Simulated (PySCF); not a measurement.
# [(OH)2Cr(mu-O)2Cu(OH)2]2-: magnetic exchange

Aim: compute the magnetic exchange of [(OH)2Cr(mu-O)2Cu(OH)2]2-.

Computed with PySCF 2.14.0 and routines of our own; the level stands in each step. Atoms count from 0.

## 1. The system as given

12 atoms, charge -2, high-spin multiplicity 4; geometry from: idealised, bond lengths from ionic radii.

The system (edge-sharing dimer): [(OH)2Cr(mu-O)2Cu(OH)2]2-. The metals (Cr(IV), Cu(II)) are 2.61 Å apart; the bridge angle is 93°; the spin sites are atom 0 (2 unpaired) and atom 1 (1 unpaired).

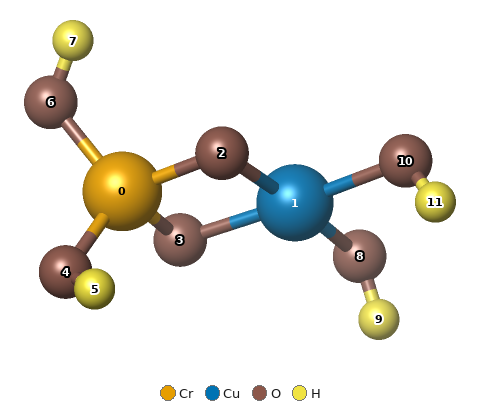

The starting geometry (chromium amber, copper blue, oxygen brown, hydrogen yellow); sticks join atoms by distance alone.

## 2. Magnetic exchange: PBE0/def2-SVP H:def2-SV(P) in water

Job settings and geometry (Å):

```
{"job": {"kind": "bs", "xc": "PBE0", "basis": {"default": "def2-SVP", "H": "def2-SV(P)"}, "grid": 1, "solvent": "water"}, "charge": -2, "high_spin_multiplicity": 4, "spin_sites": [[[0], 2], [[1], 1]]}
Cr    -1.490200    -0.111100    -0.144400
Cu     1.118200    -0.111100    -0.144400
O     -0.299700     1.128100    -0.144400
O     -0.299700    -1.350300    -0.144400
O     -2.459400    -0.111100     1.300700
H     -2.242900     0.555300     1.971500
O     -2.459400    -0.111100    -1.589400
H     -2.242900     0.555300    -2.260200
O      2.442000    -1.474000    -0.144400
H      2.746100    -1.787200     0.721900
O      2.442000     1.251900    -0.144400
H      2.746100     1.565000     0.721900
```

Method: PBE0/def2-SVP H:def2-SV(P) high-spin and broken-symmetry single points, IEF-PCM water.

On the command line:

```console
OMP_NUM_THREADS=1 python exch_run.py task.json out
```

The driver reads the jobs from task.json and runs them one after another.

The program printed:

```text
high-spin state, multiplicity 4
final grid: 55864 points
cycle   1  E = -3111.2970626537  dE =  2.468e+01  |g| = 6.546e+00  |ddm| = 3.979e+00
cycle   2  E = -3007.3475377603  dE =  1.039e+02  |g| = 9.989e+00  |ddm| = 3.739e+01
cycle   3  E = -3104.6895094938  dE = -9.734e+01  |g| = 6.149e+00  |ddm| = 3.602e+01
cycle   4  E = -3127.9153662828  dE = -2.323e+01  |g| = 3.787e+00  |ddm| = 7.117e+00
cycle   5  E = -3123.4556346255  dE =  4.460e+00  |g| = 4.863e+00  |ddm| = 5.674e+00
cycle   6  E = -3137.0844860961  dE = -1.363e+01  |g| = 8.394e-01  |ddm| = 3.368e+00
cycle   7  E = -3131.1563480165  dE =  5.928e+00  |g| = 4.086e+00  |ddm| = 2.560e+00
cycle   8  E = -3136.7171578885  dE = -5.561e+00  |g| = 1.366e+00  |ddm| = 1.951e+00
cycle   9  E = -3137.1020366995  dE = -3.849e-01  |g| = 8.647e-01  |ddm| = 3.315e-01
cycle  10  E = -3137.2868437959  dE = -1.848e-01  |g| = 4.989e-01  |ddm| = 3.702e-01
[... 3 cycles left out ...]
cycle  14  E = -3137.3838943517  dE = -4.660e-04  |g| = 1.237e-02  |ddm| = 2.971e-02
cycle  15  E = -3137.3840820714  dE = -1.877e-04  |g| = 5.081e-03  |ddm| = 2.749e-02
cycle  16  E = -3137.3841246258  dE = -4.255e-05  |g| = 2.478e-03  |ddm| = 1.465e-02
cycle  17  E = -3137.3841347442  dE = -1.012e-05  |g| = 1.398e-03  |ddm| = 7.122e-03
cycle  18  E = -3137.3841374357  dE = -2.692e-06  |g| = 1.013e-03  |ddm| = 4.255e-03
cycle  19  E = -3137.3841378511  dE = -4.154e-07  |g| = 7.646e-04  |ddm| = 1.656e-03
cycle  20  E = -3137.3841381402  dE = -2.891e-07  |g| = 2.390e-04  |ddm| = 1.013e-03
cycle  21  E = -3137.3841381804  dE = -4.023e-08  |g| = 2.046e-04  |ddm| = 6.792e-04
cycle  22  E = -3137.3841381953  dE = -1.489e-08  |g| = 8.127e-05  |ddm| = 1.726e-04
cycle  23  E = -3137.3841381962  dE = -8.959e-10  |g| = 8.849e-05  |ddm| = 1.231e-04
converged SCF energy = -3137.3841381962

broken-symmetry state, M_S = 0.5, start: spins of the second site flipped
final grid: 55864 points
cycle   1  E = -3137.3821848380  dE = -4.119e-03  |g| = 1.589e-02  |ddm| = 1.014e-01
cycle   2  E = -3137.3825711310  dE = -3.863e-04  |g| = 1.951e-02  |ddm| = 4.169e-02
cycle   3  E = -3137.3826916976  dE = -1.206e-04  |g| = 1.549e-02  |ddm| = 2.179e-02
cycle   4  E = -3137.3828664427  dE = -1.747e-04  |g| = 9.847e-03  |ddm| = 2.369e-02
cycle   5  E = -3137.3829274649  dE = -6.102e-05  |g| = 3.267e-03  |ddm| = 1.293e-02
cycle   6  E = -3137.3829460040  dE = -1.854e-05  |g| = 2.168e-03  |ddm| = 1.110e-02
cycle   7  E = -3137.3829496498  dE = -3.646e-06  |g| = 4.685e-04  |ddm| = 4.086e-03
cycle   8  E = -3137.3829499585  dE = -3.086e-07  |g| = 5.214e-04  |ddm| = 1.672e-03
cycle   9  E = -3137.3829500989  dE = -1.404e-07  |g| = 1.217e-04  |ddm| = 6.604e-04
cycle  10  E = -3137.3829501044  dE = -5.512e-09  |g| = 1.148e-04  |ddm| = 2.040e-04
cycle  11  E = -3137.3829501121  dE = -7.655e-09  |g| = 3.805e-05  |ddm| = 1.628e-04
converged SCF energy = -3137.3829501121

<S^2> high spin = 3.7695, broken symmetry = 1.7792
E(HS) - E(BS) = -260.75 cm-1
J_noodleman = 130.38 cm-1
J_unprojected = 86.92 cm-1
J_yamaguchi = 131.01 cm-1
```

Wall time 38 s (1 thread of Intel Xeon Platinum 8488C, shared host); peak memory 0.65 GiB.

From this job:

```
                     quantity         value
                J (Yamaguchi)      131 cm⁻¹
low less high spin, projected  1.1 kcal/mol
```

Mulliken spin populations of the high-spin state:

```
atom  value (e)
 Cr0       1.86
 Cu1       0.61
  O2       0.19
  O3       0.11
  O4       0.00
  H5       0.01
  O6       0.00
  H7       0.01
  O8       0.10
  H9       0.00
 O10       0.10
 H11       0.00
```

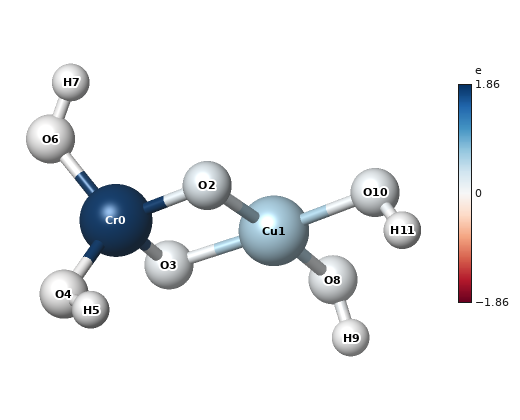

Mulliken spin populations of the high-spin state, as colours on the atoms.

## 3. Magnetic exchange: CASSCF and SC-NEVPT2/def2-SVP H:def2-SV(P) (3,3) in water

The job, as its differences from that of step 2:

```diff
@@ -1,2 +1,2 @@
-{"job": {"kind": "bs", "xc": "PBE0", "basis": {"default": "def2-SVP", "H": "def2-SV(P)"}, "grid": 1, "solvent": "water"}, "charge": -2, "high_spin_multiplicity": 4, "spin_sites": [[[0], 2], [[1], 1]]}
+{"job": {"kind": "cas", "xc": "PBE0", "basis": {"default": "def2-SVP", "H": "def2-SV(P)"}, "grid": 1, "active": "magnetic", "zfs": false, "npt": 3, "solvent": "water"}, "charge": -2, "high_spin_multiplicity": 4, "spin_sites": [[[0], 2], [[1], 1]]}
 Cr    -1.490200    -0.111100    -0.144400
```

Level: CASSCF and SC-NEVPT2/def2-SVP H:def2-SV(P) spin states, IEF-PCM water.

The program printed:

```text
start orbitals: natural orbitals of the high-spin PBE0 determinant (converged)
active space: 3 electrons in 3 orbitals, 52 closed; orbitals optimised for multiplicities 4 2
macro   0  E = -3133.0583753867  dE =  0.000e+00  |g| = 1.052e+00
macro   1  E = -3133.1388392824  dE = -8.046e-02  |g| = 6.933e-01
macro   2  E = -3133.1782300863  dE = -3.939e-02  |g| = 3.946e-01
macro   3  E = -3133.1853808728  dE = -7.151e-03  |g| = 1.183e-01
macro   4  E = -3133.1866513560  dE = -1.270e-03  |g| = 5.202e-02
macro   5  E = -3133.1868154560  dE = -1.641e-04  |g| = 2.064e-02
macro   6  E = -3133.1868829415  dE = -6.749e-05  |g| = 1.348e-02
macro   7  E = -3133.1869506855  dE = -6.774e-05  |g| = 1.768e-02
macro   8  E = -3133.1869896988  dE = -3.901e-05  |g| = 9.749e-03
macro   9  E = -3133.1870017964  dE = -1.210e-05  |g| = 3.644e-03
macro  10  E = -3133.1870057873  dE = -3.991e-06  |g| = 3.195e-03
macro  11  E = -3133.1870073305  dE = -1.543e-06  |g| = 2.293e-03
macro  12  E = -3133.1870079375  dE = -6.070e-07  |g| = 9.266e-04
macro  13  E = -3133.1870081841  dE = -2.466e-07  |g| = 7.341e-04
macro  14  E = -3133.1870083631  dE = -1.790e-07  |g| = 7.924e-04
macro  15  E = -3133.1870084401  dE = -7.701e-08  |g| = 3.354e-04
macro  16  E = -3133.1870084983  dE = -5.817e-08  |g| = 4.173e-04
macro  17  E = -3133.1870085276  dE = -2.931e-08  |g| = 3.577e-04
macro  18  E = -3133.1870085575  dE = -2.991e-08  |g| = 2.497e-04
CASSCF converged, mean energy = -3133.1870085575
2S+1 = 4  root 0  E(CAS) = -3133.18742460  E(NEVPT2) = -3135.01120655  occupations 1.000 1.000 1.000
2S+1 = 2  root 0  E(CAS) = -3133.18659252  E(NEVPT2) = -3135.01067664  occupations 1.004 1.000 0.996
```

Run time: 13 s. Hardware: 1 thread of Intel Xeon Platinum 8488C, shared host; peak memory 0.66 GiB.

The solvent's field is frozen at that of the high-spin determinant; only differences between these total energies have meaning.

Key values:

```
                   quantity         value
                 J (CASSCF)       61 cm⁻¹
                 J (NEVPT2)       39 cm⁻¹
low less high spin (NEVPT2)  0.3 kcal/mol
```

## 4. Magnetic exchange: TPSSh/def2-SVP H:def2-SV(P) in water

The job, as its differences from that of step 3:

```diff
@@ -1,2 +1,2 @@
-{"job": {"kind": "cas", "xc": "PBE0", "basis": {"default": "def2-SVP", "H": "def2-SV(P)"}, "grid": 1, "active": "magnetic", "zfs": false, "npt": 3, "solvent": "water"}, "charge": -2, "high_spin_multiplicity": 4, "spin_sites": [[[0], 2], [[1], 1]]}
+{"job": {"kind": "bs", "xc": "TPSSh", "basis": {"default": "def2-SVP", "H": "def2-SV(P)"}, "grid": 2, "solvent": "water"}, "charge": -2, "high_spin_multiplicity": 4, "spin_sites": [[[0], 2], [[1], 1]]}
 Cr    -1.490200    -0.111100    -0.144400
```

With the program's defaults for keys left out, this is: TPSSh/def2-SVP H:def2-SV(P) high-spin and broken-symmetry single points, IEF-PCM water.

The program printed:

```text
high-spin state, multiplicity 4
final grid: 115032 points
cycle   1  E = -3138.3583861684  dE =  1.286e-03  |g| = 1.084e-01  |ddm| = 1.729e-01
cycle   2  E = -3138.2922714720  dE =  6.611e-02  |g| = 4.063e-01  |ddm| = 3.346e-01
cycle   3  E = -3138.3625188590  dE = -7.025e-02  |g| = 4.119e-02  |ddm| = 2.765e-01
cycle   4  E = -3138.3630559984  dE = -5.371e-04  |g| = 1.251e-02  |ddm| = 2.750e-02
cycle   5  E = -3138.3630802060  dE = -2.421e-05  |g| = 9.326e-03  |ddm| = 1.149e-02
cycle   6  E = -3138.3631148188  dE = -3.461e-05  |g| = 2.138e-03  |ddm| = 7.316e-03
cycle   7  E = -3138.3631167796  dE = -1.961e-06  |g| = 9.075e-04  |ddm| = 2.288e-03
cycle   8  E = -3138.3631172419  dE = -4.624e-07  |g| = 6.361e-04  |ddm| = 1.480e-03
cycle   9  E = -3138.3631175156  dE = -2.737e-07  |g| = 2.057e-04  |ddm| = 1.042e-03
cycle  10  E = -3138.3631175445  dE = -2.886e-08  |g| = 9.290e-05  |ddm| = 3.750e-04
cycle  11  E = -3138.3631175483  dE = -3.874e-09  |g| = 7.384e-05  |ddm| = 1.809e-04
converged SCF energy = -3138.3631175483

broken-symmetry state, M_S = 0.5, start: spins of the second site flipped
final grid: 115032 points
cycle   1  E = -3138.3613533692  dE = -3.192e-03  |g| = 1.187e-02  |ddm| = 9.925e-02
cycle   2  E = -3138.3614808930  dE = -1.275e-04  |g| = 1.850e-02  |ddm| = 3.432e-02
cycle   3  E = -3138.3615794843  dE = -9.859e-05  |g| = 9.730e-03  |ddm| = 1.803e-02
cycle   4  E = -3138.3615893488  dE = -9.864e-06  |g| = 1.175e-02  |ddm| = 1.517e-02
cycle   5  E = -3138.3616457565  dE = -5.641e-05  |g| = 3.304e-03  |ddm| = 1.017e-02
cycle   6  E = -3138.3616510789  dE = -5.322e-06  |g| = 1.356e-03  |ddm| = 3.948e-03
cycle   7  E = -3138.3616527778  dE = -1.699e-06  |g| = 7.693e-04  |ddm| = 3.430e-03
cycle   8  E = -3138.3616530393  dE = -2.615e-07  |g| = 2.061e-04  |ddm| = 8.484e-04
cycle   9  E = -3138.3616530664  dE = -2.703e-08  |g| = 1.257e-04  |ddm| = 4.011e-04
cycle  10  E = -3138.3616530700  dE = -3.644e-09  |g| = 1.001e-04  |ddm| = 1.872e-04
cycle  11  E = -3138.3616530742  dE = -4.206e-09  |g| = 2.250e-05  |ddm| = 9.830e-05
converged SCF energy = -3138.3616530742

<S^2> high spin = 3.7616, broken symmetry = 1.7665
E(HS) - E(BS) = -321.41 cm-1
J_noodleman = 160.71 cm-1
J_unprojected = 107.14 cm-1
J_yamaguchi = 161.10 cm-1
```

It took 60 s on 1 thread of Intel Xeon Platinum 8488C, shared host; peak memory 0.74 GiB.

From this job:

```
                     quantity         value
                J (Yamaguchi)      161 cm⁻¹
low less high spin, projected  1.4 kcal/mol
```

(Part 1 of 2 ends here.)
